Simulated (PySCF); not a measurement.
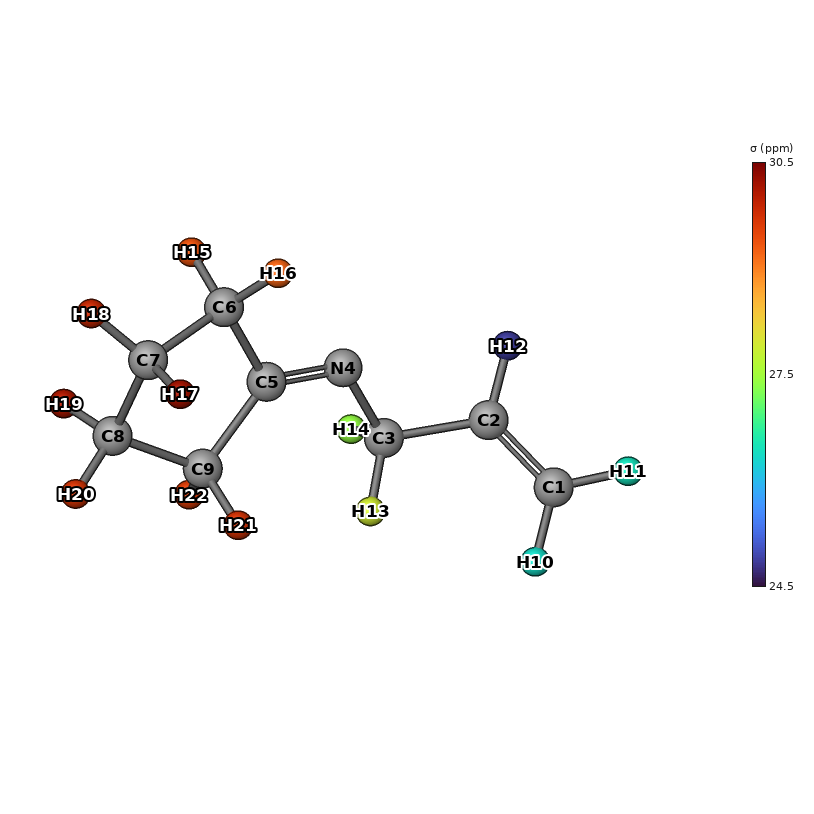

Atoms are coloured by their isotropic NMR shieldings (H only, the others grey). The geometry was computed by an optimisation with GFN2-xTB. No frequency run is at hand to confirm it as a minimum. Method: GIAO PBE0/pcSseg-1 NMR shielding, non-relativistic, gas phase (PySCF 2.14.0).

Give the isotropic NMR shieldings of the H atoms atom by atom.

```json
{"atom": "H10", "σ (ppm)": "26.36"}
{"atom": "H11", "σ (ppm)": "26.46"}
{"atom": "H12", "σ (ppm)": "24.86"}
{"atom": "H13", "σ (ppm)": "27.90"}
{"atom": "H14", "σ (ppm)": "27.38"}
{"atom": "H15", "σ (ppm)": "29.34"}
{"atom": "H16", "σ (ppm)": "29.21"}
{"atom": "H17", "σ (ppm)": "30.16"}
{"atom": "H18", "σ (ppm)": "29.84"}
{"atom": "H19", "σ (ppm)": "30.06"}
{"atom": "H20", "σ (ppm)": "29.66"}
{"atom": "H21", "σ (ppm)": "29.69"}
{"atom": "H22", "σ (ppm)": "29.57"}
```

Run time: the PBE0/pcSseg-1 NMR shielding run behind this (22 atoms in its input) needed 42 s on one thread of Arm Neoverse V1, with a peak memory of 0.89 GiB. The host was shared with other jobs.
